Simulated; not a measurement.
# Simulated STM of Hf(0001)-(2x1)-Si surface alloy

Wanted: filled- and empty-state images of Hf(0001)-(2x1)-Si surface alloy.

Main program and level: unnamed code; plane-wave DFT, PBE, built-in PAW, in the first sound run; inputs show where later runs differ.

## 1. The structure

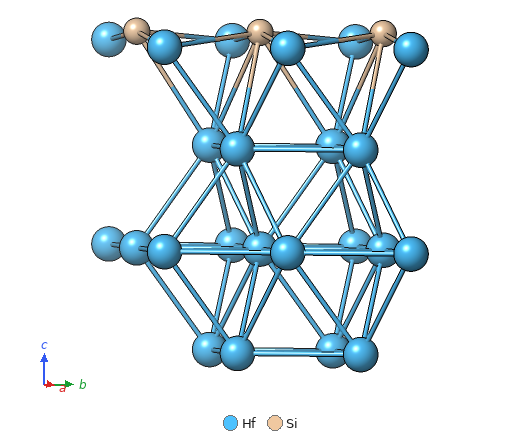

Start, viewed from the side, with the c axis up; hafnium blue, silicon light orange. 1×2×1 cells are drawn. Some periodic images of atoms are drawn too.

The cell holds 8 atoms: 7 Hf and 1 Si. Cell: a = 6.400 Å, b = 3.200 Å, c = 24.894 Å, α = 90.0°, β = 90.0°, γ = 60.0°. Vacuum lies along c.

## 2. Relaxing the slab

The structure is relaxed first, because levels and dipoles at a surface follow the positions of the outer atoms.

Input file input.yaml:

```yaml
crystal:
  lattice:
    - [6.4, 0.0, 0.0]
    - [1.6, 2.7712812921, 0.0]
    - [0.0, 0.0, 24.8936]
  atoms:
    - { symbol: Hf, position: [0.33333333, 0.66666667, 0.3414532249] }
    - { symbol: Hf, position: [0.83333333, 0.66666667, 0.3414532249] }
    - { symbol: Hf, position: [0.0, 0.0, 0.4431339782] }
    - { symbol: Hf, position: [0.5, 0.0, 0.4431339782] }
    - { symbol: Hf, position: [0.33333333, 0.66666667, 0.5448147315] }
    - { symbol: Hf, position: [0.83333333, 0.66666667, 0.5448147315] }
    - { symbol: Hf, position: [0.0, 0.0, 0.6464954848] }
    - { symbol: Si, position: [0.5, 0.0, 0.6585467751] }
kpoints:
  mp_grid: { grid: [5, 10, 1] }
hamiltonian:
  xc: pbe
scf:
  occupations: { method: fermi_dirac, width: 0.1 }
  convergence: { dr2_threshold: 1.0e-08 }
efield:
  axis: 3
  dipole_correction: true
  ramp_position: 0.97
  ramp_width: 0.06
relax:
  f_tol: 0.015
  max_steps: 90
  constraints: [{ sites: [0, 1, 2, 3] }]
output:
  write_potential: true
  write_density: true
  volumetric_format: npy
```

Run with:

```bash
> dft run input.yaml --threads 4 --pin off --max-ram 6144MiB --backend cpu --events-out ev --progress --plain --runs-dir out
```

Numbers of over 12 decimals in the logs are rounded to 6 here.

The log of the run:

```text
Engine: dft, aarch64-unknown-linux-gnu
Pseudopotentials: kind: paw
Pseudopotential: Hf, paw, valence charge 26, recommended cutoff 420 eV (normal), Hf.paw
Pseudopotential: Si, paw, valence charge 4, recommended cutoff 420 eV (normal), Si.paw
Functional definition: PBE
  parameter kappa = 0.804
  parameter beta = 0.066725
  exchange = pbe_x(kappa = kappa, mu = beta*pi^2/3)
  correlation = pbe_c(beta = beta)
Crystal: 8 atoms, lattice volume = 441.518 Å³
Basis set: ecut = 420 eV, 8707 PW (Γ), exchange–correlation on 90×48×360 points (8 copies of the dense FFT grid, shifted against one another)
Bands: 112, of which v1, the nominal top of the filled ones, is band 93 counted from 1 (92 counted from 0)
Symmetry: 2 space group operations
Space group: Pm (ITA 6), of the structure as read, at distance tolerance 7.6e-5 Å
k-points: 18 of 50 (time reversal used)
Non-local potential: Hf, projectors of the file, l = 0: 3, l = 1: 2, l = 2: 2, l = 3: 3
Non-local potential: Si, projectors of the file, l = 0: 2, l = 1: 2, l = 2: 2
PAW form: soft (Blöchl's): semilocal exchange-correlation on the pseudo side does not see the compensation charge
PAW one-centre angular grid: Hf, 590 points (default); XC on 64 Gauss nodes
PAW one-centre angular grid: Si, 110 points (default); XC on 64 Gauss nodes
Initial density: superposition of atomic densities (neutral atoms: chi_scale 0, normalization atom), corrected by the library's trained network
Initial wavefunctions: pseudopotential atomic-orbital guess
Functional: x = pbe(κ = 0.804, μ = 0.219515), c = pbe(β = 0.066725)
SCF iter   1: F=—  HF=-110682.005180 eV  |F-HF|=—  |Δ(HF+E_count)|=         —  Δρ=6.50e-3  dr2=4.35e0  ethr=1.77e-3  p=-0.042 e·Å  D=-1.74e-2 V/Å  ΔV_dip=0.43 eV  dr2_dipole=7.16e-1  V_vac-E_F(+/−)=4.84/4.41 eV  ⟨swp⟩=6.1  Hψ=6845  notcnv=0  defer=5
efield: sawtooth ramp at fractional position 0.9700 (set: `efield.ramp_position`, or a place that a band, a saddle search or an elastic batch's reference lends), width 0.0600; the density the first Hamiltonian is built on has a dipole p = -0.042 e·Å; the dipole correction subtracts the counter field D = -1.74e-2 V/Å, which shifts the + side's vacuum level by +0.43 eV against the − side's; the planar-averaged density in the ramp window peaks in size at 4.8e-5 e/Å³
preconditioner: auto → LDOS  [metal: Δε(μ)=0.032 eV  Ē_g=16.693 eV  σ=0.100 eV  W_gap=0.08  n_scr=104 (ndim 8)  ℏωp=23.2 eV  f_vac=0.538  D(μ)=10.05/eV (n_scr^D=52)  β→1.0]
SCF iter   2: F=—  HF=-110681.859080 eV  |F-HF|=—  |Δ(HF+E_count)|=   1.46e-1  Δρ=2.65e-3  dr2=2.44e-1  ethr=1.77e-3  p=0.030 e·Å  D=1.25e-2 V/Å  ΔV_dip=-0.31 eV  dr2_dipole=2.29e-2  V_vac-E_F(+/−)=4.06/4.37 eV  ⟨swp⟩=2.6  Hψ=2580  notcnv=0  defer=17
SCF iter   3: F=—  HF=-110681.847697 eV  |F-HF|=—  |Δ(HF+E_count)|=   1.14e-2  Δρ=1.28e-3  dr2=2.50e-2  ethr=1.31e-4  p=0.018 e·Å  D=7.37e-3 V/Å  ΔV_dip=-0.18 eV  dr2_dipole=2.00e-4  V_vac-E_F(+/−)=4.21/4.39 eV  ⟨swp⟩=2.0  Hψ=3866  notcnv=0  defer=17
SCF iter   4: F=—  HF=-110681.845180 eV  |F-HF|=—  |Δ(HF+E_count)|=   2.52e-3  Δρ=2.49e-4  dr2=8.10e-4  ethr=1.35e-5  p=0.020 e·Å  D=8.33e-3 V/Å  ΔV_dip=-0.21 eV  dr2_dipole=1.45e-7  V_vac-E_F(+/−)=4.17/4.38 eV  ⟨swp⟩=2.1  Hψ=3575  notcnv=0  defer=17
SCF iter   5: F=—  HF=-110681.845256 eV  |F-HF|=—  |Δ(HF+E_count)|=   7.59e-5  Δρ=1.16e-4  dr2=1.06e-4  ethr=4.35e-7  p=0.021 e·Å  D=8.76e-3 V/Å  ΔV_dip=-0.22 eV  dr2_dipole=2.08e-6  V_vac-E_F(+/−)=4.16/4.38 eV  ⟨swp⟩=2.0  Hψ=3585  notcnv=0  defer=17
SCF iter   6: F=—  HF=-110681.845216 eV  |F-HF|=—  |Δ(HF+E_count)|=   4.00e-5  Δρ=3.47e-5  dr2=9.95e-6  ethr=5.69e-8  p=0.021 e·Å  D=8.78e-3 V/Å  ΔV_dip=-0.22 eV  dr2_dipole=7.42e-7  V_vac-E_F(+/−)=4.16/4.38 eV  ⟨swp⟩=2.0  Hψ=3621  notcnv=0  defer=17
SCF iter   7: F=—  HF=-110681.845166 eV  |F-HF|=—  |Δ(HF+E_count)|=   4.98e-5  Δρ=1.28e-5  dr2=9.95e-7  ethr=5.35e-9  p=0.021 e·Å  D=8.79e-3 V/Å  ΔV_dip=-0.22 eV  dr2_dipole=7.07e-8  V_vac-E_F(+/−)=4.16/4.38 eV  ⟨swp⟩=3.1  Hψ=4660  notcnv=0  defer=17
SCF iter   8: F=—  HF=-110681.845167 eV  |F-HF|=—  |Δ(HF+E_count)|=   9.32e-7  Δρ=5.39e-6  dr2=2.73e-7  ethr=5.35e-10  p=0.022 e·Å  D=8.81e-3 V/Å  ΔV_dip=-0.22 eV  dr2_dipole=2.75e-8  V_vac-E_F(+/−)=4.16/4.38 eV  ⟨swp⟩=2.1  Hψ=3607  notcnv=0  defer=17
SCF iter   9: F=—  HF=-110681.845167 eV  |F-HF|=—  |Δ(HF+E_count)|=   1.01e-7  Δρ=1.67e-6  dr2=4.76e-8  ethr=1.47e-10  p=0.022 e·Å  D=8.82e-3 V/Å  ΔV_dip=-0.22 eV  dr2_dipole=1.17e-8  V_vac-E_F(+/−)=4.16/4.38 eV  ⟨swp⟩=2.0  Hψ=3587  notcnv=0  defer=17
SCF iter  10: F=-110681.845167 eV  HF=-110681.845167 eV  |F-HF|=3.00e-9  |Δ(HF+E_count)|=   2.87e-8  Δρ=7.44e-7  dr2=7.04e-9  ethr=5.38e-12  p=0.022 e·Å  D=8.82e-3 V/Å  ΔV_dip=-0.22 eV  dr2_dipole=3.47e-9  V_vac-E_F(+/−)=4.16/4.38 eV  ⟨swp⟩=10.6  Hψ=15724  notcnv=0
SCF 1 converged in 10 iterations: F = -110681.845167 eV  dr2 = 7.04e-9
  greatest PAW one-centre occupation: 0.999 electrons in one spin orbital (limit 2), on the Hf atom at site 1 (counted from 0), in its partial waves of l = 0
relax step   1: F+E_penalty+E_count = -110681.84516712 eV  Δ(F+E_penalty+E_count) = +0.000e0 eV  max|allowed force component| = 1.070e0 eV/Å  Δτ_max = 0.0000 Å  (10 SCF iters, accepted)
Initial density: handed on by an earlier stage of this run
Initial wavefunctions: those handed on with the density
iter 1 solved again at ethr=6.24e-4 eV; its pass at ethr=3.10e-3 eV (dr2=1.16e0 eV) is discarded
SCF iter   1: F=—  HF=-110682.167152 eV  |F-HF|=—  |Δ(HF+E_count)|=         —  Δρ=4.39e-3  dr2=1.38e0  ethr=6.24e-4  p=0.022 e·Å  D=8.82e-3 V/Å  ΔV_dip=-0.22 eV  dr2_dipole=3.96e-1  V_vac-E_F(+/−)=4.18/4.40 eV  ⟨swp⟩=1.1  Hψ=5953  notcnv=0  defer=15
efield: sawtooth ramp at fractional position 0.9700 (set: `efield.ramp_position`, or a place that a band, a saddle search or an elastic batch's reference lends), width 0.0600; the density the first Hamiltonian is built on has a dipole p = 0.022 e·Å; the dipole correction subtracts the counter field D = 8.82e-3 V/Å, which shifts the + side's vacuum level by -0.22 eV against the − side's; the planar-averaged density in the ramp window peaks in size at 3.9e-7 e/Å³
eigensolver tolerance schedule calibrated: the retry pair's looser diagonalisation under-reported the residual by θ = 0.16 (0.22/decade); ethr = c·dr2/N_el runs at the constant in force after the calibration composes with the one it found (an armed cap, an earlier calibration), c = 2.0e-2
[...]
relax step   6: F+E_penalty+E_count = -110682.27603315 eV  Δ(F+E_penalty+E_count) = -3.653e-3 eV  max|allowed force component| = 5.850e-2 eV/Å  Δτ_max = 0.0327 Å  (8 SCF iters, accepted)
[...]
relax step   7: F+E_penalty+E_count = -110682.28990812 eV  Δ(F+E_penalty+E_count) = -1.387e-2 eV  max|allowed force component| = 9.215e-2 eV/Å  Δτ_max = 0.0833 Å  (9 SCF iters, accepted)
[...]
relax step   8: F+E_penalty+E_count = -110682.25967956 eV  Δ(F+E_penalty+E_count) = +3.023e-2 eV  max|allowed force component| = 5.036e-1 eV/Å  Δτ_max = 0.1949 Å  (10 SCF iters, rejected (line search))
[...]
relax step   9: F+E_penalty+E_count = -110682.30111909 eV  Δ(F+E_penalty+E_count) = -1.121e-2 eV  max|allowed force component| = 6.264e-2 eV/Å  Δτ_max = 0.0782 Å  (10 SCF iters, accepted)
SCF iter   1: F=—  HF=-110682.307055 eV  |F-HF|=—  |Δ(HF+E_count)|=         —  Δρ=1.41e-3  dr2=2.10e-2  ethr=1.77e-4  p=0.042 e·Å  D=1.71e-2 V/Å  ΔV_dip=-0.42 eV  dr2_dipole=3.17e-5  V_vac-E_F(+/−)=3.94/4.37 eV  ⟨swp⟩=2.8  Hψ=3137  notcnv=0  defer=14
efield: sawtooth ramp at fractional position 0.9700 (set: `efield.ramp_position`, or a place that a band, a saddle search or an elastic batch's reference lends), width 0.0600; the density the first Hamiltonian is built on has a dipole p = 0.042 e·Å; the dipole correction subtracts the counter field D = 1.71e-2 V/Å, which shifts the + side's vacuum level by -0.42 eV against the − side's; the planar-averaged density in the ramp window peaks in size at 4.1e-7 e/Å³
preconditioner: auto → LDOS  [metal: Δε(μ)=0.022 eV  Ē_g=16.647 eV  σ=0.100 eV  W_gap=0.06  n_scr=104 (ndim 8)  ℏωp=23.2 eV  f_vac=0.553  D(μ)=11.03/eV (n_scr^D=60)  β→1.0]
SCF iter   2: F=—  HF=-110682.304049 eV  |F-HF|=—  |Δ(HF+E_count)|=   3.01e-3  Δρ=6.85e-4  dr2=5.36e-3  ethr=1.13e-5  p=0.044 e·Å  D=1.80e-2 V/Å  ΔV_dip=-0.45 eV  dr2_dipole=8.02e-5  V_vac-E_F(+/−)=3.92/4.37 eV  ⟨swp⟩=2.1  Hψ=4111  notcnv=0  defer=13
SCF iter   3: F=—  HF=-110682.303300 eV  |F-HF|=—  |Δ(HF+E_count)|=   7.49e-4  Δρ=2.26e-4  dr2=4.30e-4  ethr=2.88e-6  p=0.043 e·Å  D=1.78e-2 V/Å  ΔV_dip=-0.44 eV  dr2_dipole=1.65e-6  V_vac-E_F(+/−)=3.92/4.37 eV  ⟨swp⟩=2.1  Hψ=3582  notcnv=0  defer=13
SCF iter   4: F=—  HF=-110682.303219 eV  |F-HF|=—  |Δ(HF+E_count)|=   8.08e-5  Δρ=5.97e-5  dr2=2.99e-5  ethr=2.31e-7  p=0.044 e·Å  D=1.78e-2 V/Å  ΔV_dip=-0.44 eV  dr2_dipole=1.22e-6  V_vac-E_F(+/−)=3.92/4.37 eV  ⟨swp⟩=2.1  Hψ=3731  notcnv=0  defer=13
SCF iter   5: F=—  HF=-110682.303223 eV  |F-HF|=—  |Δ(HF+E_count)|=   3.71e-6  Δρ=2.29e-5  dr2=3.49e-6  ethr=1.61e-8  p=0.044 e·Å  D=1.79e-2 V/Å  ΔV_dip=-0.44 eV  dr2_dipole=6.44e-7  V_vac-E_F(+/−)=3.92/4.37 eV  ⟨swp⟩=2.2  Hψ=3771  notcnv=0  defer=13
SCF iter   6: F=—  HF=-110682.303160 eV  |F-HF|=—  |Δ(HF+E_count)|=   6.30e-5  Δρ=9.25e-6  dr2=3.85e-7  ethr=1.88e-9  p=0.044 e·Å  D=1.79e-2 V/Å  ΔV_dip=-0.44 eV  dr2_dipole=2.50e-10  V_vac-E_F(+/−)=3.92/4.37 eV  ⟨swp⟩=2.2  Hψ=3709  notcnv=0  defer=13
SCF iter   7: F=—  HF=-110682.303160 eV  |F-HF|=—  |Δ(HF+E_count)|=   5.57e-7  Δρ=2.77e-6  dr2=4.00e-8  ethr=2.07e-10  p=0.044 e·Å  D=1.79e-2 V/Å  ΔV_dip=-0.44 eV  dr2_dipole=2.13e-9  V_vac-E_F(+/−)=3.92/4.37 eV  ⟨swp⟩=2.0  Hψ=3605  notcnv=0  defer=13
SCF iter   8: F=—  HF=-110682.303160 eV  |F-HF|=—  |Δ(HF+E_count)|=   8.23e-8  Δρ=1.23e-6  dr2=1.53e-8  ethr=5.38e-12  p=0.044 e·Å  D=1.79e-2 V/Å  ΔV_dip=-0.44 eV  dr2_dipole=3.06e-9  V_vac-E_F(+/−)=3.92/4.37 eV  ⟨swp⟩=11.7  Hψ=17319  notcnv=0
SCF iter   9: F=-110682.303160 eV  HF=-110682.303160 eV  |F-HF|=2.36e-9  |Δ(HF+E_count)|=  8.44e-10  Δρ=4.59e-7  dr2=2.06e-9  ethr=5.38e-12  p=0.044 e·Å  D=1.79e-2 V/Å  ΔV_dip=-0.44 eV  dr2_dipole=7.02e-10  V_vac-E_F(+/−)=3.92/4.37 eV  ⟨swp⟩=10.4  Hψ=15434  notcnv=0
SCF 10 converged in 9 iterations: F = -110682.303160 eV  dr2 = 2.06e-9
relax step  10: F+E_penalty+E_count = -110682.30316044 eV  Δ(F+E_penalty+E_count) = -2.041e-3 eV  max|allowed force component| = 1.047e-2 eV/Å  Δτ_max = 0.0478 Å  (9 SCF iters, accepted)
NSCF: frozen V_eff on 18 k-points
the band table was solved once a step of the walk had ended and its energy, with any forces and stress, was formed, with the checks that follow a solve (8796 applications of the Hamiltonian). They found nothing against the state; the energy, forces and stress were not computed again (output.eigenvalues in the input reference)
WARN: The output density's exchange-correlation potential varies sharply where the density is thin. Do not read a vacuum level from v_tot or v_xc, or from such a field of the output density. On a cell that repeats whose density bears no net charge and no dipole along the vacuum's axis use v_es (v_loc + v_h of the components); under efield.dipole_correction with no amplitude use v_es + v_field, which holds any externa [...]
SCF converged after 9 iterations
Free energy (F): -110682.303160 eV
Harris-Foulkes:  -110682.303160 eV  (|F-HF|=2.36e-9)
Internal energy: -110681.942277 eV  (E = F + TS)
E sigma→0 (E₀):  -110682.122719 eV
Entropy (-TS):   -0.360883 eV (-45.110 meV/atom)
Fermi energy:    4.945189 eV
Dipole field:    D = 0.017837 V/Å  (p = 0.043521 e·Å, saw-weighted, corrected)
Work function:   Φ+ = 3.9228 eV   Φ− = 4.3668 eV
Levels:          The Fermi level and band energies are counted from a zero that moves with the ramp; work functions are not
--- Per-component energies (eV) ---
  E_band       = -2475.805967
  E_kinetic    = 2996.960610
  E_local      = -328545.590901  (includes V_loc(G=0)·N_el)
  E_nonlocal   = -8686.585702
  E_hartree    = 161850.431164
  E_xc         = -2149.128378
  E_vxc        = -1900.902217  (∫ρ·V_xc dr)
  E_paw        = -49004.115387  (= ΣΔE_a)
  E_vpaw       = 9957.441456  (= ΣTr[D̂ρ^β])
  E_aug_tail   = -0.000002  (compensation charges beyond the density's cutoff)
  E_efield     = 0.000388  (sawtooth field / dipole correction)
  E_vefield    = 1.993866  (∫n·V_field dr)
  E_ewald      = 112856.085930
  E_smearing   = -0.360883  (= −TS)
  E_closure    = -0.000000  (closes the sum)
  Σ components = -110682.303160   (vs F -110682.303160, Δ=0.00e0)
--- Forces (eV/Å), atoms counted from 1 ---
  atom   1  Hf     0.04224874    -0.02439232     0.64585173
  atom   2  Hf    -0.01115546     0.00644061     0.54192278
  atom   3  Hf     0.24488694    -0.14138554    -0.94716679
  atom   4  Hf    -0.27571627     0.15918486    -0.23817758
  atom   5  Hf    -0.00593660     0.00342750     0.00567872
  atom   6  Hf     0.00798230    -0.00460858    -0.00211904
  atom   7  Hf     0.00816663    -0.00471500    -0.00191534
  atom   8  Si    -0.01046895     0.00604425    -0.00405098
  max |Σ_I F_I| component: 2.35e-5 eV/Å
--- Band table (eV; the first three rows and the last of 18) ---
  k-point 0: bands = [... 89 lower, 4.8841, 5.1242, 5.2674, 5.3696, 5.6877, 5.9753, 6.0367, 6.1253, ... 15 higher]
  k-point 1: bands = [... 89 lower, 4.7888, 5.0065, 5.0779, 5.2212, 5.4693, 5.6718, 5.7932, 5.8410, ... 15 higher]
  k-point 2: bands = [... 89 lower, 4.4130, 4.5141, 4.6977, 4.8209, 5.0132, 5.1184, 5.4217, 5.4885, ... 15 higher]
  k-point 17: bands = [... 89 lower, 4.2967, 4.5160, 4.5728, 4.7210, 4.8774, 5.3389, 5.3703, 5.6704, ... 15 higher]
--- Relaxed structure (10 steps of the walk, 9 accepted, 0 SCFs on fresh bases) ---
  F+E_penalty+E_count = -110682.30316044 eV   max|allowed force component| = 1.047e-2 eV/Å
  atoms:
    - { symbol: Hf, position: [0.33333333, 0.666667, 0.341453] }
    - { symbol: Hf, position: [0.833333, 0.66666667, 0.341453] }
    - { symbol: Hf, position: [0.0, 0.0, 0.443134] }
    - { symbol: Hf, position: [0.5, 0, 0.443134] }
    - { symbol: Hf, position: [0.335170, 0.664830, 0.551760] }
    - { symbol: Hf, position: [0.836975, 0.663025, 0.543408] }
    - { symbol: Hf, position: [-0.049595, 0.049595, 0.641883] }
    - { symbol: Si, position: [0.526054, -0.026054, 0.637339] }
```

Run time: 3.9 min. Hardware: 4 threads of Arm Neoverse V2, shared host; peak memory 1.6 GiB; 16 min of CPU time.

Relaxation path:

| step | energy less that of the first step (eV) | largest force component (eV/Å) |
| --- | --- | --- |
| 1 | 0.0000 | 1.0699 |
| 2 | -0.2609 | 0.8349 |
| 3 | -0.3989 | 0.3272 |
| 4 | -0.4204 | 0.1662 |
| 5 | -0.4272 | 0.0307 |
| 6 | -0.4309 | 0.0585 |
| 7 | -0.4447 | 0.0921 |
| 8 | -0.4145 | 0.5036 |
| 9 | -0.4560 | 0.0626 |
| 10 | -0.4580 | 0.0105 |

Relaxation step 8 was tried and not accepted.

The run keeps the 2 symmetry operations that it works with, so distortions that break them were not tested.

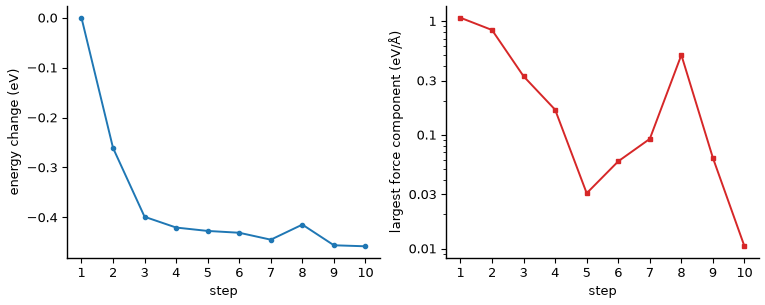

Energy and largest force along the relaxation.

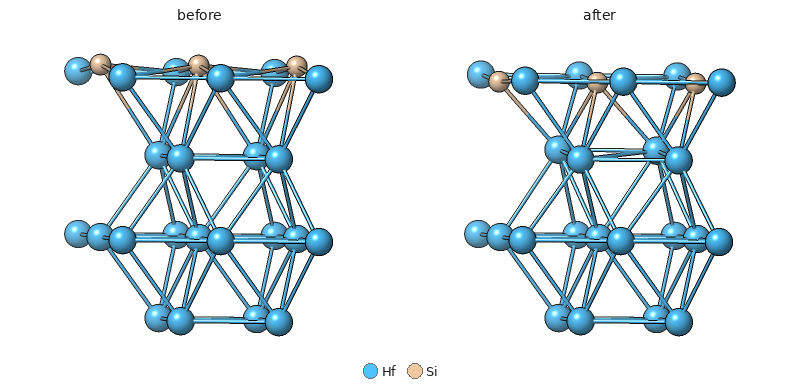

Before and after, at one scale.

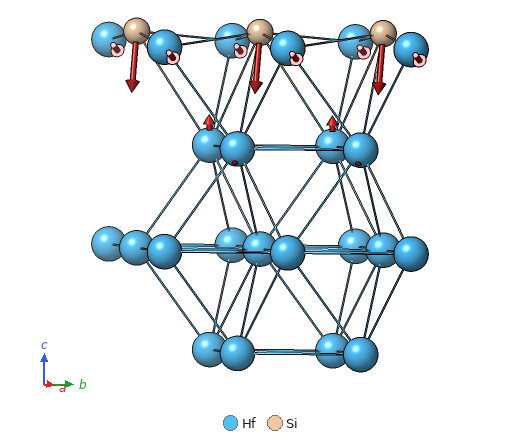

Displacements in the relaxation, exaggerated; the longest in the cell stands for 0.55 Å. 1×2×1 cells are drawn. Some periodic images of atoms are drawn too.

The atoms that moved most (Å):

| atom | dx | dy | dz | length |
| --- | --- | --- | --- | --- |
| Si8 | 0.125 | -0.072 | -0.528 | 0.547 |
| Hf7 | -0.238 | 0.137 | -0.115 | 0.298 |
| Hf5 | 0.009 | -0.005 | 0.173 | 0.173 |
| Hf6 | 0.017 | -0.010 | -0.035 | 0.040 |

Numbers from this step:

```yaml
energy_at_zero_smearing: -110682.1227 eV
work_function_upper_face: 3.923 eV
work_function_lower_face: 4.367 eV
dipole_along_the_normal: 0.04352 e·Å
step_between_the_vacuum_levels: -0.4440 eV
```

The relaxation took 10 steps and lowered the energy by 0.46 eV; the largest force on the free atoms ends at 0.010 eV/Å.

The work function of the upper face is 3.92 eV.

(Continued in part 2 of 3.)

[Logs are printed without paths, hosts, clocks, repeated set-up lines and the standing remarks that a program may print on its own settings, such as how far it seeks lower states.]

[Hosts, paths, dates, database ids (printed as entryN), source tags and the programs' standing remarks are cut or masked in the printed files.]
